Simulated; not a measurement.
# GeSiH₅F: geometry relaxation

The run: geometry relaxation of GeSiH₅F. Method and program: RHF/def2-SVPD.

The input holds or restrains some coordinates. It belongs to a series of runs on one base structure; here: pulled along the bonds that form and break, towards end A. Figures and captions count atoms from 1; the log counts them from 0 in places.

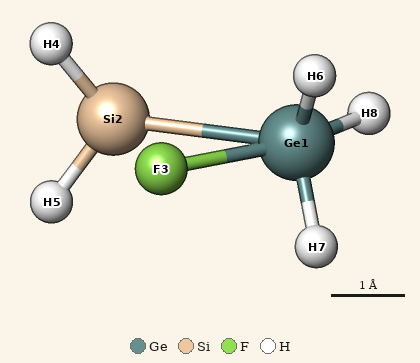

Figure 1. The starting structure (ball-and-stick view, seen at a tilt; atoms are numbered from 1 in the order of the input). Sticks mark near contacts. Bond lengths as drawn: F–Ge 2.11 Å, Ge–H 1.50 to 1.56 Å, Ge–Si 2.69 Å and H–Si 1.46 Å.

### Input file
```yaml
crystal:
  periodic: [false, false, false]
  atoms:
    - { symbol: Ge, position_ang: [-1.0145, -0.5094, 0.4381] }
    - { symbol: Si, position_ang: [1.5081, 0.1825, -0.2045] }
    - { symbol: F, position_ang: [-0.2137, 1.0122, -0.7902] }
    - { symbol: H, position_ang: [2.1151, 1.4129, 0.3003] }
    - { symbol: H, position_ang: [2.0432, -0.0423, -1.5476] }
    - { symbol: H, position_ang: [-1.6418, 0.6092, 1.2154] }
    - { symbol: H, position_ang: [-1.7845, -0.9036, -0.7862] }
    - { symbol: H, position_ang: [-1.0118, -1.7614, 1.3747] }
basis:
  gaussian: { orbitals: def2-SVPD }
hamiltonian:
  xc: hf
relax:
  f_tol: 0.15
  max_steps: 25
  restrain:
    - { distance: [0, 2], at: 3.07, k: 30.0 }
    - { distance: [0, 1], at: 2.31, k: 30.0 }
    - { distance: [1, 2], at: 1.68, k: 30.0 }
```

Run on 2 threads of Arm Neoverse N1, 16 GiB of memory available, shared host.

Launched with:
```bash
dft run input.yaml --threads 2 --pin off --max-ram 3072MiB --backend cpu --events-out ev --progress --plain --runs-dir out
```

### The program's output
```
The last accepted step is kept in [file] (removed where the run ends without a failure and the disk answers)
Engine: dft, aarch64-unknown-linux-gnu
Functional definition: HF
  exchange = exact_x
  correlation = 0
1266 factors; integrals over basis functions are off by at most 3.9e-4 eV
mean field evaluation 1: about -67105.2171 eV, gradient 3.1e1 eV
mean field evaluation 2: about -67105.2318 eV, gradient 3.1e1 eV
mean field evaluation 4: about -67107.6938 eV, gradient 2.7e0 eV
mean field evaluation 8: about -67107.7406 eV, gradient 8.7e-4 eV
mean field -67107.74063555 eV, -2466.1639810961 hartree, gradient 1.2e-5 eV, S^2 0.000000; 0 other end points of the search recorded, 0 dependent functions left out
the calculation of the forces begins
reference -67107.74063555 eV, -2466.1639810961 hartree; 30, 30 occupied and 95, 95 virtual orbitals, 1266 factors
relax step   1: F+E_penalty+E_count = -67107.74063555 eV  Δ(F+E_penalty+E_count) = +0.000e0 eV  max|allowed force component| = 3.864e0 eV/Å  E_restraint = 17.46742996 eV  max|allowed force component, restraints' pulls added| = 2.288e1 eV/Å  Δτ_max = 0.0000 Å  (34 SCF iters, accepted)
  distance Ge 0 - F 2 = 2.1131 Å
  distance Ge 0 - Si 1 = 2.6935 Å
  distance Si 1 - F 2 = 1.9990 Å
these checks for a lower state are left out or cut short: starts, cluster_reference, orbital_swaps, neighbouring_geometries, increment
1266 factors; integrals over basis functions are off by at most 4.0e-4 eV
mean field evaluation 16: about -67108.4910 eV, gradient 1.2e-4 eV
mean field -67108.49099911 eV, -2466.1915564484 hartree, gradient 2.0e-5 eV, S^2 0.000000; 0 other end points of the search recorded, 0 dependent functions left out
the calculation of the forces begins
reference -67108.49099911 eV, -2466.1915564484 hartree; 30, 30 occupied and 95, 95 virtual orbitals, 1266 factors
relax step   2: F+E_penalty+E_count = -67108.49099911 eV  Δ(F+E_penalty+E_count) = -7.504e-1 eV  max|allowed force component| = 3.294e0 eV/Å  E_restraint = 8.36670359 eV  max|allowed force component, restraints' pulls added| = 1.560e1 eV/Å  Δτ_max = 0.1949 Å  (38 SCF iters, accepted)
  distance Ge 0 - F 2 = 2.4071 Å
  distance Ge 0 - Si 1 = 2.5958 Å
  distance Si 1 - F 2 = 1.8717 Å
these checks for a lower state are left out or cut short: starts, cluster_reference, orbital_swaps, neighbouring_geometries, increment
1266 factors; integrals over basis functions are off by at most 3.5e-4 eV
mean field -67109.06404762 eV, -2466.2126155925 hartree, gradient 2.0e-5 eV, S^2 0.000000; 0 other end points of the search recorded, 0 dependent functions left out
the calculation of the forces begins
reference -67109.06404762 eV, -2466.2126155925 hartree; 30, 30 occupied and 95, 95 virtual orbitals, 1266 factors
relax step   3: F+E_penalty+E_count = -67109.06404762 eV  Δ(F+E_penalty+E_count) = -5.730e-1 eV  max|allowed force component| = 3.163e0 eV/Å  E_restraint = 3.02235431 eV  max|allowed force component, restraints' pulls added| = 8.740e0 eV/Å  Δτ_max = 0.1949 Å  (31 SCF iters, accepted)
  distance Ge 0 - F 2 = 2.6837 Å
  distance Ge 0 - Si 1 = 2.5235 Å
  distance Si 1 - F 2 = 1.7618 Å
these checks for a lower state are left out or cut short: starts, cluster_reference, orbital_swaps, neighbouring_geometries, increment
1266 factors; integrals over basis functions are off by at most 3.2e-4 eV
mean field evaluation 32: about -67109.6493 eV, gradient 2.2e-5 eV
mean field -67109.64928792 eV, -2466.2341227770 hartree, gradient 2.6e-5 eV, S^2 0.000000; 0 other end points of the search recorded, 0 dependent functions left out
the calculation of the forces begins
reference -67109.64928792 eV, -2466.2341227770 hartree; 30, 30 occupied and 95, 95 virtual orbitals, 1266 factors
relax step   4: F+E_penalty+E_count = -67109.64928792 eV  Δ(F+E_penalty+E_count) = -5.852e-1 eV  max|allowed force component| = 2.853e0 eV/Å  E_restraint = 0.74094596 eV  max|allowed force component, restraints' pulls added| = 3.159e0 eV/Å  Δτ_max = 0.1983 Å  (30 SCF iters, accepted)
  distance Ge 0 - F 2 = 2.8929 Å
  distance Ge 0 - Si 1 = 2.4424 Å
  distance Si 1 - F 2 = 1.7023 Å
these checks for a lower state are left out or cut short: starts, cluster_reference, orbital_swaps, neighbouring_geometries, increment
1266 factors; integrals over basis functions are off by at most 2.8e-4 eV
mean field -67110.26201865 eV, -2466.2566402158 hartree, gradient 2.1e-5 eV, S^2 0.000000; 0 other end points of the search recorded, 0 dependent functions left out
the calculation of the forces begins
reference -67110.26201865 eV, -2466.2566402158 hartree; 30, 30 occupied and 95, 95 virtual orbitals, 1266 factors
relax step   5: F+E_penalty+E_count = -67110.26201865 eV  Δ(F+E_penalty+E_count) = -6.127e-1 eV  max|allowed force component| = 1.796e0 eV/Å  E_restraint = 0.09593520 eV  max|allowed force component, restraints' pulls added| = 8.570e-1 eV/Å  Δτ_max = 0.1947 Å  (30 SCF iters, accepted)
  distance Ge 0 - F 2 = 3.0254 Å
  distance Ge 0 - Si 1 = 2.3763 Å
  distance Si 1 - F 2 = 1.6774 Å
these checks for a lower state are left out or cut short: starts, cluster_reference, orbital_swaps, neighbouring_geometries, increment
1266 factors; integrals over basis functions are off by at most 2.8e-4 eV
mean field -67110.51197309 eV, -2466.2658258723 hartree, gradient 2.0e-5 eV, S^2 0.000000; 0 other end points of the search recorded, 0 dependent functions left out
the calculation of the forces begins
reference -67110.51197309 eV, -2466.2658258723 hartree; 30, 30 occupied and 95, 95 virtual orbitals, 1266 factors
relax step   6: F+E_penalty+E_count = -67110.51197309 eV  Δ(F+E_penalty+E_count) = -2.500e-1 eV  max|allowed force component| = 1.276e0 eV/Å  E_restraint = 0.01768004 eV  max|allowed force component, restraints' pulls added| = 5.815e-1 eV/Å  Δτ_max = 0.1944 Å  (29 SCF iters, accepted)
  distance Ge 0 - F 2 = 3.0705 Å
  distance Ge 0 - Si 1 = 2.3419 Å
  distance Si 1 - F 2 = 1.6672 Å
these checks for a lower state are left out or cut short: starts, cluster_reference, orbital_swaps, neighbouring_geometries, increment
1266 factors; integrals over basis functions are off by at most 2.7e-4 eV
mean field -67110.58448734 eV, -2466.2684907217 hartree, gradient 1.3e-5 eV, S^2 0.000000; 0 other end points of the search recorded, 0 dependent functions left out
the calculation of the forces begins
reference -67110.58448734 eV, -2466.2684907217 hartree; 30, 30 occupied and 95, 95 virtual orbitals, 1266 factors
relax step   7: F+E_penalty+E_count = -67110.58448734 eV  Δ(F+E_penalty+E_count) = -7.251e-2 eV  max|allowed force component| = 9.371e-1 eV/Å  E_restraint = 0.01938903 eV  max|allowed force component, restraints' pulls added| = 2.037e-1 eV/Å  Δτ_max = 0.1874 Å  (30 SCF iters, accepted)
  distance Ge 0 - F 2 = 3.0792 Å
  distance Ge 0 - Si 1 = 2.3347 Å
  distance Si 1 - F 2 = 1.6556 Å
these checks for a lower state are left out or cut short: starts, cluster_reference, orbital_swaps, neighbouring_geometries, increment
1266 factors; integrals over basis functions are off by at most 2.7e-4 eV
mean field -67110.58746729 eV, -2466.2686002328 hartree, gradient 2.3e-5 eV, S^2 0.000000; 0 other end points of the search recorded, 0 dependent functions left out
the calculation of the forces begins
reference -67110.58746729 eV, -2466.2686002328 hartree; 30, 30 occupied and 95, 95 virtual orbitals, 1266 factors
relax step   8: F+E_penalty+E_count = -67110.58746729 eV  Δ(F+E_penalty+E_count) = -2.980e-3 eV  max|allowed force component| = 8.781e-1 eV/Å  E_restraint = 0.02085564 eV  max|allowed force component, restraints' pulls added| = 2.901e-2 eV/Å  Δτ_max = 0.0143 Å  (23 SCF iters, accepted)
  distance Ge 0 - F 2 = 3.0838 Å
  distance Ge 0 - Si 1 = 2.3317 Å
  distance Si 1 - F 2 = 1.6530 Å
1266 factors; integrals over basis functions are off by at most 2.7e-4 eV
mean field evaluation 64: about -67110.0841 eV, gradient 1.7e1 eV
```

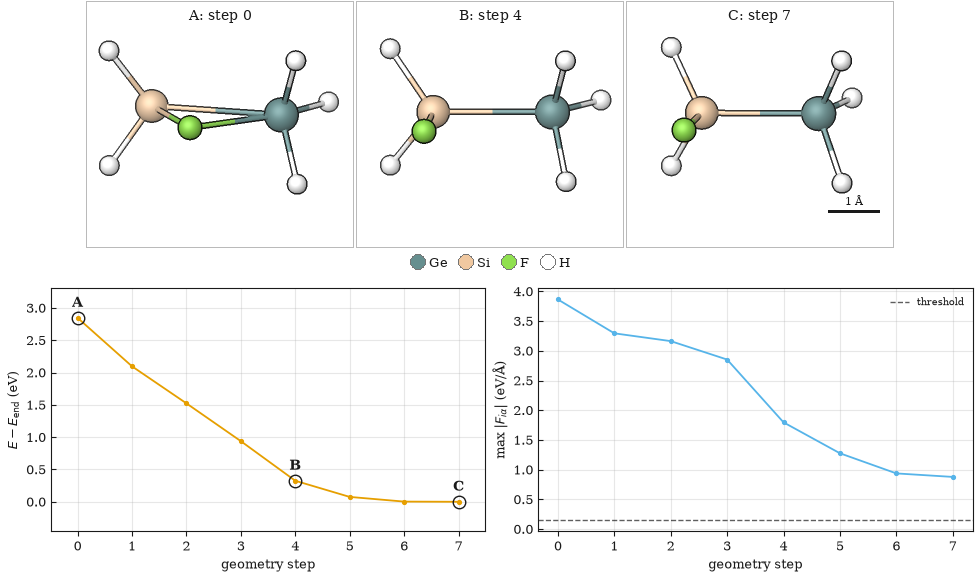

Figure 2. Frames of the restrained relaxation (ball-and-stick view, seen at a tilt) above the curves, on which the letters mark them (the first geometry is step 0 here and step 1 in the log).

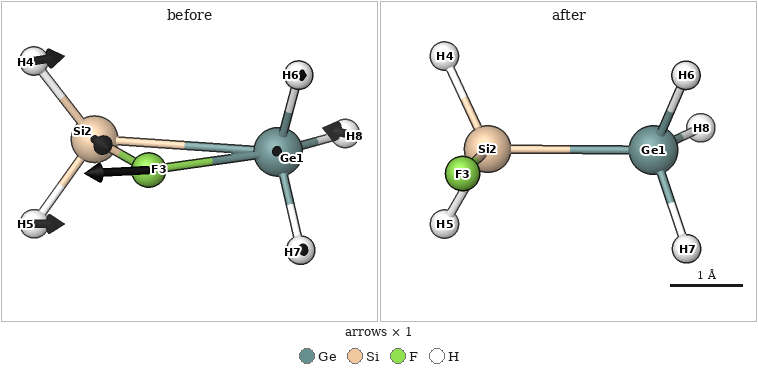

Figure 3. Before (left) and after (right) the restrained relaxation, at one scale (ball-and-stick view, seen at a tilt). The black arrows give the displacements, at true length. The largest move after the best rigid fit is that of F3, 0.98 Å. By element the largest moves are F 0.98 Å, Si 0.61 Å, H 0.49 Å, Ge 0.11 Å. Distances before and after: Ge1–F3 2.113 → 3.084 Å, Ge1–Si2 2.694 → 2.332 Å, Si2–F3 1.999 → 1.653 Å, Ge1–H7 1.499 → 1.535 Å. Among the angles that change: Ge1–Si2–F3 50.9° → 100.0°, F3–Si2–H4 96.3° → 107.8°, Ge1–Si2–H4 121.5° → 115.2°. After 7 geometry steps the energy has fallen by 2.847 eV. Largest force component: 3.9 eV/Å at the start, 0.88 eV/Å at the end. (Atoms are counted from 1 in the order of the input.)

```
mean field -67110.58746729 eV, -2466.2686002328 hartree, gradient 2.3e-5 eV, S^2 0.000000; 1 other end points of the search recorded, 0 dependent functions left out
the calculation of the forces begins
reference -67110.58746729 eV, -2466.2686002328 hartree; 30, 30 occupied and 95, 95 virtual orbitals, 1266 factors
Total energy: -67110.58746729 eV, -2466.2686002328 hartree
Atom 0 at    -0.910590    -0.549721     0.469608 Å, force    -0.693126    -0.570070     0.466143 eV/Å
Atom 1 at     1.000009     0.459356    -0.406957 Å, force     0.165244     0.878077    -0.669185 eV/Å
Atom 2 at     0.305271     1.671719    -1.290145 Å, force     0.503446    -0.302712     0.199784 eV/Å
Atom 3 at     1.894778     1.082676     0.589239 Å, force     0.010929     0.003380     0.005062 eV/Å
Atom 4 at     1.789740    -0.377625    -1.332891 Å, force     0.005888    -0.007407    -0.003397 eV/Å
Atom 5 at    -1.689013     0.495357     1.280541 Å, force    -0.000071    -0.000779    -0.005610 eV/Å
Atom 6 at    -1.787032    -1.035868    -0.693212 Å, force     0.000315     0.003895     0.008232 eV/Å
Atom 7 at    -0.603064    -1.745792     1.383818 Å, force     0.007376    -0.004385    -0.001029 eV/Å
Dipole moment:     0.167107    -0.280976     0.203723 e Å
```

### Trajectory as extended XYZ (Å, eV, eV/Å), 8 frames, from step=1 to step=8
```
8
Properties=species:S:1:pos:R:3:forces:R:3 step=1 energy=-67107.74064
Ge   -1.0145   -0.5094    0.4381    0.8522  -0.7818   0.5895
Si    1.5081    0.1825   -0.2045   -3.8642   0.7971  -0.5258
F    -0.2137    1.0122   -0.7902    1.9520  -0.1808   0.0754
H     2.1151    1.4129    0.3003    0.4724   0.0978   0.3314
H     2.0432   -0.0423   -1.5476    0.4445  -0.3049  -0.1737
H    -1.6418    0.6092    1.2154   -0.0132   0.4104   0.3343
H    -1.7845   -0.9036   -0.7862   -0.0659  -0.2106  -0.5018
H    -1.0118   -1.7614    1.3747    0.2222   0.1728  -0.1293
8
Properties=species:S:1:pos:R:3:forces:R:3 step=2 energy=-67108.49100
Ge   -0.9974   -0.6046    0.5124    0.5471   1.0260  -0.8095
Si    1.3674    0.1898   -0.2051   -3.2945   2.6443  -2.0013
F    -0.0973    1.1328   -0.8896    2.0727  -0.5171   0.3398
H     2.1130    1.4029    0.3008   -0.0557  -0.8752   0.5088
H     2.0414   -0.0450   -1.5378   -0.0493  -0.6853   0.7424
H    -1.6376    0.6057    1.2164    0.3613  -0.1943   0.0070
H    -1.7796   -0.9055   -0.7828    0.4330  -0.0577   0.1834
H    -1.0097   -1.7760    1.3857   -0.0148  -1.3407   1.0294
8
Properties=species:S:1:pos:R:3:forces:R:3 step=3 energy=-67109.06405
Ge   -0.9792   -0.6840    0.5745    0.1305   2.7969  -2.1528
Si    1.2299    0.2306   -0.2325   -1.4412   3.1633  -2.4736
F     0.0146    1.2562   -0.9907    1.3804  -0.6840   0.4948
H     2.1073    1.3806    0.3136   -0.5528  -1.2990   0.5539
H     2.0360   -0.0622   -1.5190   -0.5272  -0.8117   1.1554
H    -1.6276    0.5963    1.2129    0.4772  -0.6475  -0.0501
H    -1.7670   -0.9046   -0.7729    0.6051  -0.1212   0.6484
H    -1.0139   -1.8129    1.4141   -0.0720  -2.3969   1.8240
8
Properties=species:S:1:pos:R:3:forces:R:3 step=4 energy=-67109.64929
Ge   -0.9437   -0.7061    0.5910   -0.4080   2.0032  -1.5404
Si    1.1121    0.2887   -0.2747    0.5763   2.8530  -2.2928
F     0.1110    1.3907   -1.1001    0.5360  -0.7004   0.5342
H     2.0804    1.3334    0.3419   -0.8399  -1.2422   0.5202
H     2.0098   -0.0994   -1.4791   -0.8107  -0.7591   1.1116
H    -1.6106    0.5708    1.2136    0.3737  -0.5958   0.0327
H    -1.7452   -0.9117   -0.7481    0.4814  -0.1783   0.5758
H    -1.0136   -1.8664    1.4555    0.0912  -1.3805   1.0587
8
Properties=species:S:1:pos:R:3:forces:R:3 step=5 energy=-67110.26202
Ge   -0.8883   -0.6715    0.5619   -0.8117   0.5196  -0.3547
Si    1.0343    0.3859   -0.3505    1.1710   1.7962  -1.4499
F     0.1716    1.5350   -1.2160    0.4237  -0.7244   0.5488
H     2.0003    1.2543    0.4498   -0.6954  -0.7425   0.0681
H     1.9287   -0.2188   -1.4267   -0.6623  -0.2192   0.7169
H    -1.5798    0.5355    1.2385    0.0989  -0.2144   0.0830
H    -1.7072   -0.9424   -0.7227    0.1250  -0.1277   0.1723
H    -0.9596   -1.8778    1.4657    0.3507  -0.2878   0.2154
8
Properties=species:S:1:pos:R:3:forces:R:3 step=6 energy=-67110.51197
Ge   -0.8960   -0.6061    0.5130   -0.7238  -0.3960   0.3509
Si    1.0029    0.4296   -0.3847    0.7027   1.2758  -1.0144
F     0.2412    1.6119   -1.2802    0.4528  -0.5949   0.4464
H     1.9149    1.1725    0.5386   -0.2548  -0.2996  -0.0446
H     1.8419   -0.3212   -1.3680   -0.2439  -0.0266   0.3047
H    -1.6037    0.5291    1.2754   -0.0409  -0.1343   0.0117
H    -1.7298   -0.9739   -0.7275   -0.0366  -0.0521   0.1239
H    -0.7713   -1.8419    1.4334    0.1444   0.2276  -0.1786
8
Properties=species:S:1:pos:R:3:forces:R:3 step=7 energy=-67110.58449
Ge   -0.9094   -0.5568    0.4704   -0.6789  -0.5277   0.4644
Si    1.0046    0.4564   -0.4018    0.0931   0.9371  -0.7147
F     0.2990    1.6683   -1.2817    0.5209  -0.3471   0.2219
H     1.9018    1.0938    0.5836    0.0028  -0.0307   0.0220
H     1.7905   -0.3744   -1.3349    0.0290  -0.0215  -0.0067
H    -1.6832    0.5012    1.2702    0.0046  -0.0234   0.0131
H    -1.7910   -1.0341   -0.6931    0.0293  -0.0027   0.0091
H    -0.6121   -1.7544    1.3873   -0.0007   0.0161  -0.0092
8
Properties=species:S:1:pos:R:3:forces:R:3 step=8 energy=-67110.58747
Ge   -0.9106   -0.5497    0.4696   -0.6931  -0.5701   0.4661
Si    1.0000    0.4594   -0.4070    0.1652   0.8781  -0.6692
F     0.3053    1.6717   -1.2901    0.5034  -0.3027   0.1998
H     1.8948    1.0827    0.5892    0.0109   0.0034   0.0051
H     1.7897   -0.3776   -1.3329    0.0059  -0.0074  -0.0034
H    -1.6890    0.4954    1.2805   -0.0001  -0.0008  -0.0056
H    -1.7870   -1.0359   -0.6932    0.0003   0.0039   0.0082
H    -0.6031   -1.7458    1.3838    0.0074  -0.0044  -0.0010
```

### Summary

```csv
quantity,value
outcome,converged under the restraints of the input
total energy,−67110.5875 eV
mean-field energy,−67110.5875 eV
"largest force (length of the vector) at the end, held atoms and coordinates included",1.116 eV/Å
wall time,31 s (CPU time 59 s)
peak memory,0.28 GiB
```
